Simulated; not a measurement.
# SiC/TaN: a contact from a semiconductor to a metal, part 3 of 6

Is SiC/TaN a contact for electrons or for holes? The semiconductor is SiC zinc blende(111), undoped, with its far face capped by hydrogen, and the metal is TaN rock salt(111), in direct contact. After relaxation the nearest pair at the metal is Ta–Si at 3.00 Å, at a slant. The common net has a side of 3.097 Å, which strains the semiconductor by +0.0 % and the metal by -0.9 %, against typed lattice constants near PBE's. The first steps treat the bulk crystals alone.

PBE DFT, plane waves, PAW files (the session's first sound run).

So far. Step 2 (Layer spacing of the electrode, electrode SiC zinc …): Little changed from the start: no atom moved by 0.005 Å and no cell edge by 0.1 %.

## (4) Relaxation

System of this step: SiC/TaN. The cell holds 18 atoms: 6 C, 6 Si, 3 Ta, 2 N and 1 H. Cell: a = 3.097 Å, b = 3.097 Å, c = 36.668 Å, α = 90.0°, β = 90.0°, γ = 120.0°. Vacuum lies along c.

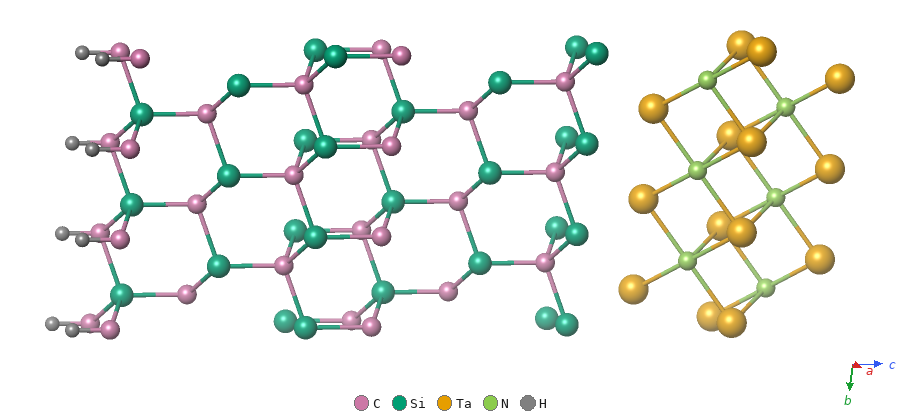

The cell of this step (carbon pink, silicon teal, tantalum orange, nitrogen green, hydrogen grey). Bonds to atoms that aren't drawn are left out. 1×3×1 cells are drawn. Some periodic images of atoms are drawn too.

The bonds at the contact set its dipole, and with it the barrier heights, so the interface is relaxed first in a short slab. The dipole correction removes the field between the unlike outer faces.

Input file input.yaml:

```yaml
crystal:
  lattice:
    - [3.097, 0.0, 0.0]
    - [-1.5485, 2.6820806755, 0.0]
    - [0.0, 0.0, 36.6682995094]
  atoms:
    - { symbol: C, position: [0.0, 0.0, 0.2181721025] }
    - { symbol: Si, position: [0.33333333, 0.66666667, 0.2354136109] }
    - { symbol: C, position: [0.33333333, 0.66666667, 0.2871381359] }
    - { symbol: Si, position: [0.66666667, 0.33333333, 0.3043796442] }
    - { symbol: C, position: [0.66666667, 0.33333333, 0.3561041692] }
    - { symbol: Si, position: [0.0, 0.0, 0.3733456775] }
    - { symbol: C, position: [0.0, 0.0, 0.4257069822] }
    - { symbol: Si, position: [0.33333333, 0.66666667, 0.4429484905] }
    - { symbol: C, position: [0.33333333, 0.66666667, 0.4946730155] }
    - { symbol: Si, position: [0.66666667, 0.33333333, 0.5119145238] }
    - { symbol: C, position: [0.66666667, 0.33333333, 0.5636390488] }
    - { symbol: Si, position: [0.0, 0.0, 0.5808805572] }
    - { symbol: Ta, position: [0.33333333, 0.66666667, 0.6417544815] }
    - { symbol: "N", position: [0.66666667, 0.33333333, 0.6767728355] }
    - { symbol: Ta, position: [0.0, 0.0, 0.7117911895] }
    - { symbol: "N", position: [0.33333333, 0.66666667, 0.7468095435] }
    - { symbol: Ta, position: [0.66666667, 0.33333333, 0.7818278975] }
    - { symbol: H, position: [0.0, 0.0, 0.1881734384] }
kpoints:
  mp_grid: { grid: [8, 8, 1] }
scf:
  occupations: { method: fermi_dirac, width: 0.1 }
  max_iter: 150
hamiltonian:
  xc: pbe
efield:
  axis: 3
  dipole_correction: true
relax:
  f_tol: 0.04
  max_steps: 60
output:
  forces: true
```

Started as:

```bash
$ dft run input.yaml --threads 4 --pin off --max-ram 12288MiB --backend cpu --events-out ev --progress --plain --runs-dir out
```

Numbers of over 12 decimals in the logs are rounded to 6 here.

Log:

```text
[...]
Crystal: 18 atoms, lattice volume = 304.582 Å³
Basis set: ecut = 420 eV, 5919 PW (Γ), exchange–correlation on 48×48×500 points (8 copies of the dense FFT grid, shifted against one another)
Bands: 67, of which v1, the nominal top of the filled ones, is band 49 counted from 1 (48 counted from 0)
Symmetry: 6 space group operations
[...]
k-points: 10 of 64 (time reversal used)
[...]
SCF iter   1: F=—  HF=-35904.937511 eV  |F-HF|=—  |Δ(HF+E_count)|=         —  Δρ=6.16e-3  dr2=1.69e0  ethr=1.77e-3  p=-0.145 e·Å  D=-8.62e-2 V/Å  ΔV_dip=3.16 eV  dr2_dipole=1.16e0  V_vac-E_F(+/−)=5.38/2.22 eV  ⟨swp⟩=10.1  Hψ=3799  notcnv=0  defer=16
efield: sawtooth ramp at fractional position 0.9350 (placed from the atoms, in the widest stretch of the axis that holds none; the zero of the levels goes with the place), width 0.1000; the density the first Hamiltonian is built on has a dipole p = -0.145 e·Å; the dipole correction subtracts the counter field D = -8.62e-2 V/Å, which shifts the + side's vacuum level by +3.16 eV against the − side's; the planar-averaged density in the ramp window peaks in size at 9.1e-5 e/Å³
[...]
SCF iter   2: F=—  HF=-35905.257605 eV  |F-HF|=—  |Δ(HF+E_count)|=   3.20e-1  Δρ=1.20e-2  dr2=9.07e0  ethr=1.73e-3  p=0.040 e·Å  D=2.39e-2 V/Å  ΔV_dip=-0.88 eV  dr2_dipole=9.11e0  V_vac-E_F(+/−)=4.83/5.71 eV  ⟨swp⟩=3.8  Hψ=1131  notcnv=0  defer=34  recentre
[...]
SCF iter  12: F=-35904.850973 eV  HF=-35904.850989 eV  |F-HF|=1.60e-5  |Δ(HF+E_count)|=   2.47e-6  Δρ=3.47e-5  dr2=1.91e-5  ethr=4.08e-8  p=-0.069 e·Å  D=-4.08e-2 V/Å  ΔV_dip=1.50 eV  dr2_dipole=3.17e-7  V_vac-E_F(+/−)=4.92/3.43 eV  ⟨swp⟩=5.0  Hψ=2241  notcnv=0
WARN: efield: at this solve's end the planar-averaged density reaches 3.02e-5 e/Å³ inside the ramp window [0.9077, 0.0623] (bound 1e-5 e/Å³); the window's nearer edge stands 4.62 Å from this solve's nearest atom along the axis. Its work functions, free energy, forces, stress, dipole, levels and responses can be off, and this figure does not tell by how much. A short vacuum, a low `basis.ecutwfc` or `basis.ecutrho_ratio` and negative occupations (`scf.occupations.method`) can put density there. See the manual's quickstart, § The vacuum guard
SCF 1 converged in 12 iterations: F = -35904.850973 eV  dr2 = 1.91e-5
[...]
relax step   1: F+E_penalty+E_count = -35904.85097292 eV  Δ(F+E_penalty+E_count) = +0.000e0 eV  max|allowed force component| = 1.911e0 eV/Å  Δτ_max = 0.0000 Å  (12 SCF iters, dr2 threshold 4.00e-5 eV, accepted)
[...]
SCF iter   1: F=—  HF=-35905.120522 eV  |F-HF|=—  |Δ(HF+E_count)|=         —  Δρ=9.25e-3  dr2=1.47e0  ethr=1.54e-3  p=-0.069 e·Å  D=-4.08e-2 V/Å  ΔV_dip=1.50 eV  dr2_dipole=1.15e-1  V_vac-E_F(+/−)=5.06/3.56 eV  ⟨swp⟩=1.2  Hψ=2601  notcnv=0  defer=37
efield: sawtooth ramp at fractional position 0.9350 (handed on by an earlier solve), width 0.1000; the density the first Hamiltonian is built on has a dipole p = -0.069 e·Å; the dipole correction subtracts the counter field D = -4.08e-2 V/Å, which shifts the + side's vacuum level by +1.50 eV against the − side's; the planar-averaged density in the ramp window peaks in size at 3.2e-5 e/Å³
[...]
SCF iter   2: F=—  HF=-35905.053850 eV  |F-HF|=—  |Δ(HF+E_count)|=   6.67e-2  Δρ=4.52e-3  dr2=2.27e-1  ethr=1.50e-3  p=-0.107 e·Å  D=-6.36e-2 V/Å  ΔV_dip=2.33 eV  dr2_dipole=2.88e-2  V_vac-E_F(+/−)=4.90/2.57 eV  ⟨swp⟩=4.0  Hψ=1346  notcnv=0  defer=46
[...]
SCF iter   7: F=-35905.010043 eV  HF=-35905.010061 eV  |F-HF|=1.78e-5  |Δ(HF+E_count)|=   1.56e-5  Δρ=9.91e-5  dr2=4.28e-5  ethr=1.02e-7  p=-0.071 e·Å  D=-4.24e-2 V/Å  ΔV_dip=1.56 eV  dr2_dipole=4.24e-7  V_vac-E_F(+/−)=4.94/3.38 eV  ⟨swp⟩=4.0  Hψ=2855  notcnv=0
[...]
SCF 2 converged in 7 iterations: F = -35905.010043 eV  dr2 = 4.28e-5
relax step   2: F+E_penalty+E_count = -35905.01004333 eV  Δ(F+E_penalty+E_count) = -1.591e-1 eV  max|allowed force component| = 6.569e-1 eV/Å  Δτ_max = 0.1999 Å  (7 SCF iters, dr2 threshold 1.00e-4 eV, accepted)
SCF iter   1: F=—  HF=-35905.068869 eV  |F-HF|=—  |Δ(HF+E_count)|=         —  Δρ=3.96e-3  dr2=2.95e-1  ethr=2.36e-3  p=-0.071 e·Å  D=-4.24e-2 V/Å  ΔV_dip=1.56 eV  dr2_dipole=2.45e-2  V_vac-E_F(+/−)=4.89/3.34 eV  ⟨swp⟩=3.8  Hψ=1244  notcnv=0  defer=45
[...]
SCF iter   7: F=-35905.051342 eV  HF=-35905.051358 eV  |F-HF|=1.63e-5  |Δ(HF+E_count)|=   1.92e-6  Δρ=5.06e-5  dr2=2.19e-5  ethr=2.75e-8  p=-0.069 e·Å  D=-4.09e-2 V/Å  ΔV_dip=1.50 eV  dr2_dipole=1.72e-7  V_vac-E_F(+/−)=4.93/3.44 eV  ⟨swp⟩=5.3  Hψ=2341  notcnv=0
[...]
SCF 3 converged in 7 iterations: F = -35905.051342 eV  dr2 = 2.19e-5
relax step   3: F+E_penalty+E_count = -35905.05134184 eV  Δ(F+E_penalty+E_count) = -4.130e-2 eV  max|allowed force component| = 1.625e-1 eV/Å  Δτ_max = 0.0676 Å  (7 SCF iters, dr2 threshold 2.70e-5 eV, accepted)
[...]
relax step   4: F+E_penalty+E_count = -35905.05432502 eV  Δ(F+E_penalty+E_count) = -2.983e-3 eV  max|allowed force component| = 8.313e-2 eV/Å  Δτ_max = 0.0198 Å  (8 SCF iters, dr2 threshold 1.65e-6 eV, accepted)
SCF iter   1: F=—  HF=-35905.055127 eV  |F-HF|=—  |Δ(HF+E_count)|=         —  Δρ=2.97e-4  dr2=1.45e-3  ethr=4.16e-6  p=-0.065 e·Å  D=-3.89e-2 V/Å  ΔV_dip=1.43 eV  dr2_dipole=6.73e-4  V_vac-E_F(+/−)=4.94/3.51 eV  ⟨swp⟩=2.1  Hψ=1233  notcnv=0  defer=40
[...]
SCF iter   8: F=-35905.054787 eV  HF=-35905.054787 eV  |F-HF|=8.79e-9  |Δ(HF+E_count)|=   4.23e-9  Δρ=2.34e-6  dr2=3.55e-8  ethr=1.02e-10  p=-0.067 e·Å  D=-3.97e-2 V/Å  ΔV_dip=1.46 eV  dr2_dipole=2.73e-9  V_vac-E_F(+/−)=4.94/3.49 eV  ⟨swp⟩=5.4  Hψ=2361  notcnv=0
[...]
SCF 5 converged in 8 iterations: F = -35905.054787 eV  dr2 = 3.55e-8
relax step   5: F+E_penalty+E_count = -35905.05478666 eV  Δ(F+E_penalty+E_count) = -4.616e-4 eV  max|allowed force component| = 2.027e-2 eV/Å  Δτ_max = 0.0043 Å  (8 SCF iters, accepted)
SCF converged after 8 iterations
Free energy (F): -35905.054787 eV
[...]
Internal energy: -35904.939773 eV  (E = F + TS)
E sigma→0 (E₀):  -35904.997280 eV
Entropy (-TS):   -0.115013 eV (-6.390 meV/atom)
Fermi energy:    6.723135 eV
Dipole field:    D = -0.039687 V/Å  (p = -0.066802 e·Å, saw-weighted, corrected)
Work function:   Φ+ = 4.9441 eV   Φ− = 3.4893 eV
Levels:          The Fermi level and band energies are counted from a zero that moves with the ramp; work functions are not
Vacuum region:   at the solve's end the planar-averaged density reaches 3.33e-5 e/Å³ inside the ramp window [0.9077, 0.0623] (bound 1e-5 e/Å³)
[...]
--- Forces (eV/Å), atoms counted from 1 ---
  atom   1  C     -0.00000000     0.00000000    -0.00035701
  atom   2  Si     0.00000000    -0.00000000     0.00003048
  atom   3  C     -0.00000000     0.00000000     0.00057365
  atom   4  Si     0.00000000    -0.00000000    -0.00026934
  atom   5  C     -0.00000000     0.00000000    -0.00305002
  atom   6  Si     0.00000000    -0.00000000     0.00343359
  atom   7  C     -0.00000000     0.00000000     0.00012249
  atom   8  Si     0.00000000    -0.00000000     0.00173007
  atom   9  C     -0.00000000     0.00000000     0.00378776
  atom  10  Si     0.00000000    -0.00000000    -0.00607865
  atom  11  C     -0.00000000     0.00000000     0.00345166
  atom  12  Si     0.00000000    -0.00000000     0.00248992
  atom  13  Ta    -0.00000000     0.00000000     0.00752068
  atom  14  N     -0.00000000     0.00000000    -0.02027024
  atom  15  Ta     0.00000000    -0.00000000     0.01433165
  atom  16  N     -0.00000000     0.00000000    -0.01341034
  atom  17  Ta     0.00000000    -0.00000000     0.00553953
  atom  18  H      0.00000000    -0.00000000     0.00033147
  max |Σ_I F_I| component: 9.27e-5 eV/Å
--- Relaxed structure (5 steps of the walk, 5 accepted, 0 SCFs on fresh bases) ---
  F+E_penalty+E_count = -35905.05478666 eV   max|allowed force component| = 2.027e-2 eV/Å
  atoms:
    - { symbol: C, position: [0, 0, 0.218211] }
    - { symbol: Si, position: [0.333333, 0.666667, 0.234471] }
    - { symbol: C, position: [0.333333, 0.666667, 0.286160] }
    - { symbol: Si, position: [0.666667, 0.333333, 0.303435] }
    - { symbol: C, position: [0.666667, 0.333333, 0.355148] }
    - { symbol: Si, position: [-4.2144925012103233e-19, 0, 0.372384] }
    - { symbol: C, position: [-6.99055847189096e-19, 0, 0.424112] }
    - { symbol: Si, position: [0.333333, 0.666667, 0.441342] }
    - { symbol: C, position: [0.333333, 0.666667, 0.493097] }
    - { symbol: Si, position: [0.666667, 0.333333, 0.510242] }
    - { symbol: C, position: [0.666667, 0.333333, 0.562120] }
    - { symbol: Si, position: [0, 0, 0.581015] }
    - { symbol: Ta, position: [0.333333, 0.666667, 0.646718] }
    - { symbol: N, position: [0.666667, 0.333333, 0.679461] }
    - { symbol: Ta, position: [6.742096266839926e-19, 0, 0.713330] }
    - { symbol: N, position: [0.333333, 0.666667, 0.748764] }
    - { symbol: Ta, position: [0.666667, 0.333333, 0.783390] }
    - { symbol: H, position: [0, 0, 0.188048] }
```

Elapsed: 27 s, on 4 threads of Arm Neoverse V1, shared host; peak memory 0.82 GiB.

Relaxation path:

```csv
step,energy less that of the first step (eV),largest force component (eV/Å)
1,0.0000,1.9111
2,-0.1591,0.6569
3,-0.2004,0.1625
4,-0.2034,0.0831
5,-0.2038,0.0203
```

The run keeps the 6 symmetry operations that it works with, so distortions that break them were not tested.

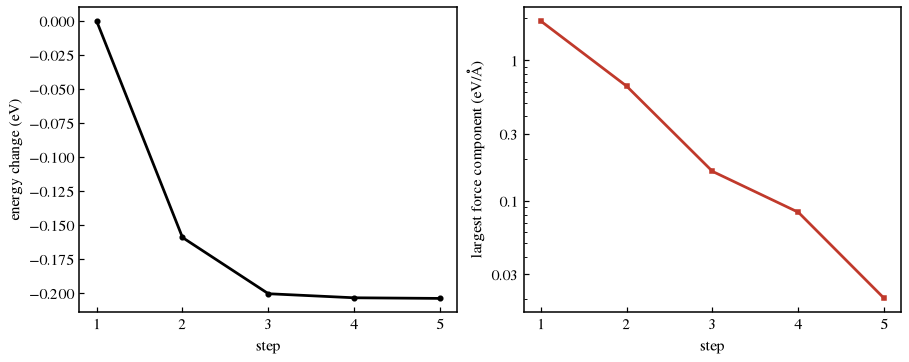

Energy and largest force along the relaxation.

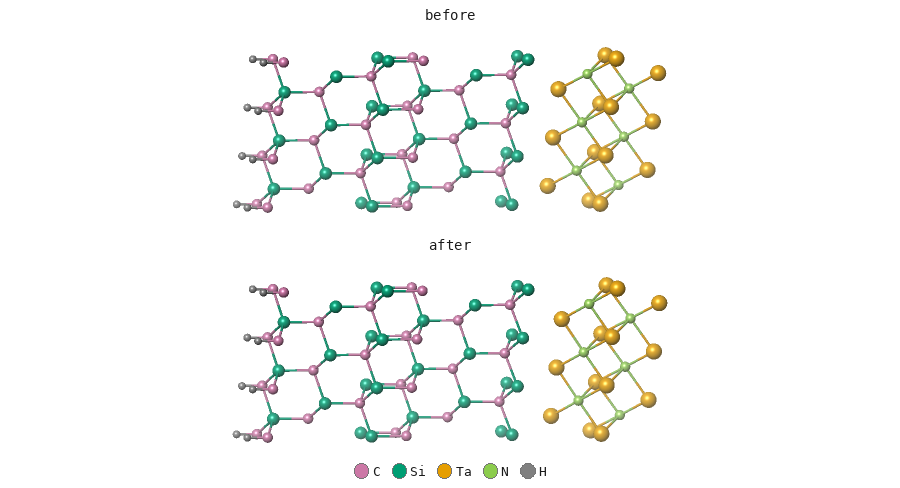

The structure before and after the relaxation, drawn at the same scale. Bonds to atoms that aren't drawn are left out.

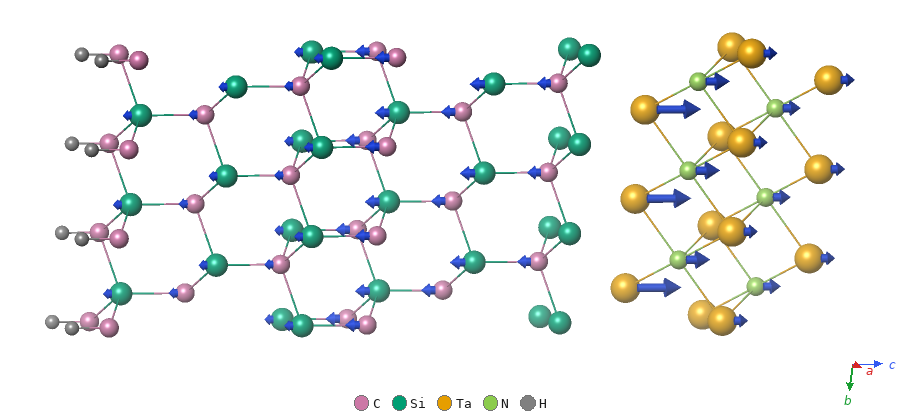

Displacements in the relaxation, exaggerated; the longest in the cell stands for 0.18 Å. Bonds to atoms that aren't drawn are left out. 1×3×1 cells are drawn. Some periodic images of atoms are drawn too.

The atoms that moved most (Å):

```csv
atom,dx,dy,dz,length
Ta13,0.000,0.000,0.182,0.182
N14,0.000,0.000,0.099,0.099
N16,0.000,0.000,0.072,0.072
Si10,0.000,0.000,-0.061,0.061
Si8,0.000,0.000,-0.059,0.059
C7,0.000,0.000,-0.059,0.059
C9,0.000,0.000,-0.058,0.058
Ta17,0.000,0.000,0.057,0.057
```

Numbers from this step:

```
free energy  : -35905.0548 eV
Fermi energy : 6.723 eV
```

The largest force component on a free atom ends at 0.020 eV/Å. At one or more of this run's solves the program warned of density in the dipole ramp over its bound, where dipole, forces and levels can be off.

(Continued in part 4 of 6.)

[Logs are printed without paths, hosts, clocks, repeated set-up lines and the standing remarks that a program may print on its own settings, such as how far it seeks lower states.]

[Hosts, paths, dates, database ids (printed as entryN), source tags and the programs' standing remarks are cut or masked in the printed files.]
